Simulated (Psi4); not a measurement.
# C2H2NO (SMILES [N]=CC=O) at UPBE0/aug-cc-pVDZ

Aim: the vertical doublet–quartet gap of C2H2NO at UPBE0/aug-cc-pVDZ, from 2 runs. 

The calculation is run with Psi4 1.11.

3 further runs of the same task are left out: 1 that didn't finish, 2 set aside as unsound or not needed.

## (1) The molecule

C2H2NO has 6 atoms, charge 0, and is taken as a doublet. As SMILES, `[N]=CC=O`. The coordinates come from a GFN2-xTB relaxation.

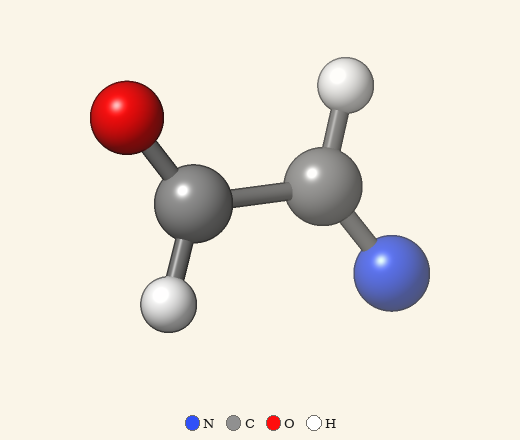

The structure, seen from a chosen angle (nitrogen blue, carbon grey, oxygen red, hydrogen white).

## (2) Energy and forces at UPBE0/aug-cc-pVDZ

Contents of input.dat:

```
memory 1600 mb

molecule {
  0 2
  N     -1.294100     0.916140    -0.771850
  C     -0.224680     0.687070    -0.236310
  C      0.226200    -0.686780     0.236000
  O      1.269530    -0.889420     0.771120
  H      0.542970     1.441260    -0.026420
  H     -0.519920    -1.468270     0.027450
  symmetry c1
  no_reorient
  no_com
}

set {
  reference uks
  puream true
  e_convergence 1e-09
  d_convergence 1e-08
  scf_type pk
  dft_radial_points 99
  dft_spherical_points 590
  maxiter 200
}

E, wfn = gradient('pbe0/aug-cc-pVDZ', return_wfn=True)
oeprop(wfn, 'MULLIKEN_CHARGES', 'MAYER_INDICES', 'QUADRUPOLE', title='PBE0')
```

Started as:

```console
$ psi4 input.dat output.dat -n 1
```

output.dat:

```text
[...]
  Running in c1 symmetry.
[...]
  Nuclear repulsion =   96.183283469414661
[...]
  Multiplicity = 2
[...]
  Nalpha       = 15
  Nbeta        = 14
[...]
    Number of basis functions: 110
[...]
   @UKS iter   1:  -206.92728619273896   -5.54529e-01   5.08786e-03 ADIIS/DIIS
[...]
   @UKS iter  17:  -207.09288254225865   -3.38218e-12   5.00533e-09 DIIS
[...]
   @S^2 Observed:                7.629680453E-01
[...]
    Orbital Energies [Eh]
    ---------------------
    Alpha Occupied:
       1A    -19.271406     2A    -14.460453     3A    -10.367543
       4A    -10.303114     5A     -1.136653     6A     -0.991379
       7A     -0.724893     8A     -0.622744     9A     -0.523047
      10A     -0.506705    11A     -0.466520    12A     -0.431713
      13A     -0.390183    14A     -0.348636    15A     -0.285358
    Alpha Virtual:
      16A     -0.098285    17A      0.006364    18A      0.010877
      19A      0.017998    20A      0.040030    21A      0.053651
      22A      0.070131    23A      0.084046    24A      0.093371
      25A      0.100187    26A      0.106315    27A      0.137370
[...]
  @UKS Final Energy:  -207.09288254225865
   => Energetics <=
    Nuclear Repulsion Energy =             96.1832834694146612
    One-Electron Energy =                -470.8527904734165759
    Two-Electron Energy =                 187.8764936932951173
    DFT Exchange-Correlation Energy =     -20.2998692315518596
    Empirical Dispersion Energy =           0.0000000000000000
    VV10 Nonlocal Energy =                  0.0000000000000000
    Total Energy =                       -207.0928825422586499
[...]
  -Total Gradient:
     Atom            X                  Y                   Z
    ------   -----------------  -----------------  -----------------
       1        0.038900620161    -0.006464664547     0.019193560956
       2       -0.045683831444     0.009230598990    -0.022911500706
       3        0.023407435607    -0.000311964332     0.011139434856
       4       -0.016979337455    -0.000604240872    -0.007919594332
       5       -0.002336311680    -0.009830850228     0.000769734011
       6        0.002689379517     0.007981773366    -0.000272699170
[...]
 Multipole Moments:
 ------------------------------------------------------------------------------------
     Multipole            Electronic (a.u.)      Nuclear  (a.u.)        Total (a.u.)
 ------------------------------------------------------------------------------------
 L = 1.  Multiply by 2.5417464519 to convert [e a0] to [Debye]
 Dipole X            :         -2.1033840            2.1348425            0.0314585
 Dipole Y            :          1.3732218           -1.3750592           -0.0018374
 Dipole Z            :         -1.4432935            1.4459806            0.0026871
 Magnitude           :                                                    0.0316265
 L = 2.  Multiply by 1.3450342976 to convert [e a0^2] to [Debye ang]
 Quadrupole XX       :       -113.0724624           92.1032382          -20.9692242
 Quadrupole XY       :         66.1830913          -63.0099378            3.1731535
[...]
  Mulliken Charges: (a.u.)
   Center  Symbol    Alpha    Beta     Spin     Total
       1     N     4.24027  3.26236  0.97791 -0.50264
       2     C     2.59456  2.85190 -0.25734  0.55354
       3     C     2.73008  2.59689  0.13319  0.67303
       4     O     4.23115  4.23155 -0.00040 -0.46270
       5     H     0.61646  0.49727  0.11919 -0.11373
       6     H     0.58747  0.56003  0.02744 -0.14750
   Total alpha = 15.00000, Total beta = 14.00000, Total charge =  0.00000
  Mayer Bond Indices:
[...]
```

It took 39 s on 1 thread of Intel Xeon 6975P-C (Granite Rapids), shared host; peak memory 0.55 GiB.

## (3) The quartet: a single-point energy at UPBE0/aug-cc-pVDZ

Contents of job.dat:

```
memory 1.6 GB

molecule {
  0 4
  N     -2.44549458     1.73125369    -1.45858511
  C     -0.42458367     1.29837413    -0.44656118
  C      0.42745605    -1.29782611     0.44597537
  O      2.39906401    -1.68076021     1.45720561
  H      1.02606459     2.72358667    -0.04992656
  H     -0.98250641    -2.77462818     0.05187298
  units bohr
  symmetry c1
}

set {
  reference            uks
  puream               true
  e_convergence        1e-09
  d_convergence        1e-08
  scf_type             pk
  dft_radial_points    99
  dft_spherical_points 590
  maxiter              200
}

E, wfn = energy('pbe0/aug-cc-pVDZ', return_wfn=True)
oeprop(wfn, 'WIBERG_LOWDIN_INDICES', 'DIPOLE', 'QUADRUPOLE', title='PBE0')
print_variables()
```

Started as:

```console
$ psi4 -i job.dat -o job.out -n 1
```

job.out:

```text
[...]
  Running in c1 symmetry.
[...]
  Nuclear repulsion =   96.183283468992784
[...]
  Multiplicity = 4
[...]
  Nalpha       = 16
  Nbeta        = 13
[...]
    Number of basis functions: 110
[...]
   @UKS iter   1:  -206.78720813281666   -4.14451e-01   5.11517e-03 DIIS/ADIIS
[...]
   @UKS iter  16:  -206.97537588899314   -6.87805e-12   9.15467e-09 DIIS
[...]
   @S^2 Observed:                3.780855277E+00
[...]
    Orbital Energies [Eh]
    ---------------------
    Alpha Occupied:
       1A    -19.348831     2A    -14.429985     3A    -10.332611
       4A    -10.304686     5A     -1.208089     6A     -0.980303
       7A     -0.737843     8A     -0.642525     9A     -0.563890
      10A     -0.542845    11A     -0.521039    12A     -0.428281
      13A     -0.403110    14A     -0.397538    15A     -0.290434
      16A     -0.200390
    Alpha Virtual:
      17A      0.002726    18A      0.008942    19A      0.009375
      20A      0.036855    21A      0.052200    22A      0.069023
      23A      0.080022    24A      0.092672    25A      0.098575
[...]
  @UKS Final Energy:  -206.97537588899314
   => Energetics <=
    Nuclear Repulsion Energy =             96.1832834689927836
    One-Electron Energy =                -470.5874953823871465
    Two-Electron Energy =                 187.7368818644141300
    DFT Exchange-Correlation Energy =     -20.3080458400129196
    Empirical Dispersion Energy =           0.0000000000000000
    VV10 Nonlocal Energy =                  0.0000000000000000
    Total Energy =                       -206.9753758889931419
[...]
 Multipole Moments:
 ------------------------------------------------------------------------------------
     Multipole            Electronic (a.u.)      Nuclear  (a.u.)        Total (a.u.)
 ------------------------------------------------------------------------------------
 L = 1.  Multiply by 2.5417464519 to convert [e a0] to [Debye]
 Dipole X            :          0.5648635           -0.0431226            0.5217409
 Dipole Y            :         -0.4284680            0.0153630           -0.4131051
 Dipole Z            :          0.3579512           -0.0441197            0.3138315
 Magnitude           :                                                    0.7357714
 L = 2.  Multiply by 1.3450342976 to convert [e a0^2] to [Debye ang]
 Quadrupole XX       :       -112.3069450           91.9461455          -20.3607995
 Quadrupole XY       :         66.1348543          -62.9087354            3.2261189
[...]
```

Wall time 30 s (1 thread of Intel Xeon 6975P-C (Granite Rapids), shared host); peak memory 0.55 GiB.

## (4) Results

At UPBE0/aug-cc-pVDZ:

| quantity | value |
| --- | --- |
| doublet: total energy | -207.09288 Eh |
| doublet: dipole moment | 0.08 D |
| doublet: HOMO energy (highest over α and β) | -7.76 eV |
| doublet: LUMO energy (lowest over α and β) | -3.22 eV |
| doublet: ⟨S²⟩ | 0.763 |
| doublet: largest force on an atom | 2.671 eV/Å |
| quartet: total energy | -206.97538 Eh |
| quartet: dipole moment | 1.87 D |
| quartet: HOMO energy (highest over α and β) | -5.45 eV |
| quartet: ⟨S²⟩ | 3.781 |
| vertical energy of the quartet above the doublet | 3.198 eV |

What this shows: At this shape the quartet lies 3.20 eV (309 kJ/mol) above the doublet. The largest force (doublet) is 2.67 eV/Å: the shape isn't a stationary point for this species at this level. Mulliken charges (doublet) run from -0.50 on N1 to +0.67 on C3; in a basis this large or diffuse they mean little.
